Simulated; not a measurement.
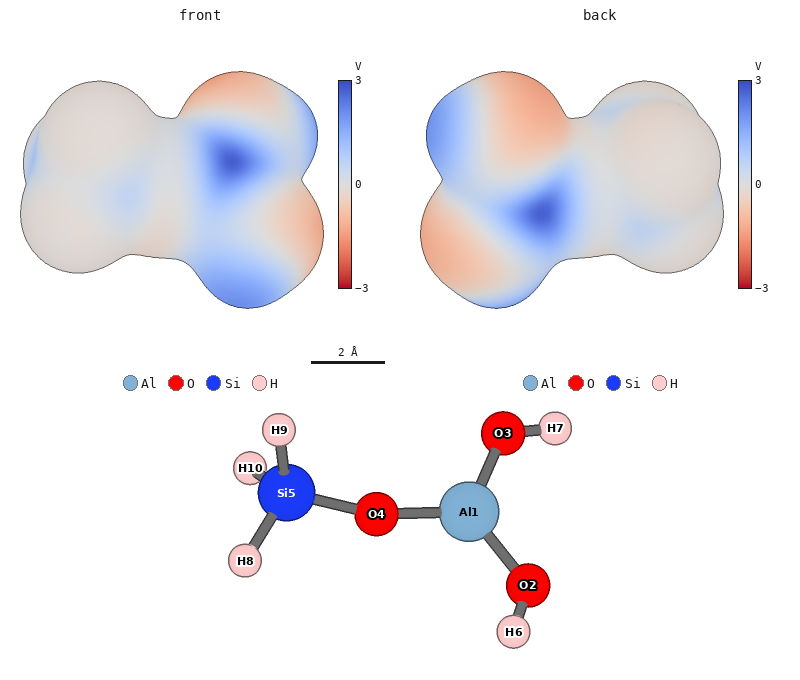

Figure. AlH₅O₃Si ((OH)2Al-O-SiH3). The molecular electrostatic potential painted on the density surface at 0.001 e/bohr³, seen from the front and from behind; red is negative and blue positive. The bare structure is drawn below in the same view.

Geometry: PBE0-D4/def2-SVP.

These are results of an electronic-structure code, RKS PBE0-D4/def2-TZVP, not measurements.

```xyz
10

Al    0.5807   -0.5872    0.9227
O     0.1240   -2.0078    1.7235
O     2.0069    0.2022    1.3752
O    -0.3555    0.0655   -0.3224
Si   -0.9275    1.0171   -1.5358
H    -0.6652   -2.5147    1.5293
H     2.5837   -0.1150    2.0717
H    -2.1009    0.3556   -2.1842
H    -1.3684    2.3428   -1.0032
H     0.1223    1.2413   -2.5767
```

> Where is the surface potential most negative and most positive?

The most negative region (about −1.3 V, or −30 kcal/mol for a unit charge) lies over O3, the most positive (about +2.5 V, or +58 kcal/mol for a unit charge) over Al1. O3 is a likely acceptor of a hydrogen bond.

Cost: the PBE0-D4/def2-TZVP single point behind this (10 atoms in its input) took 4.4 s on 2 threads of AMD EPYC 7R13. The command was `dft run in.yaml --threads 2 --pin off --events-out ev --progress --plain --max-ram 32768MiB --backend cpu`. The host was shared, and the program was a development build.
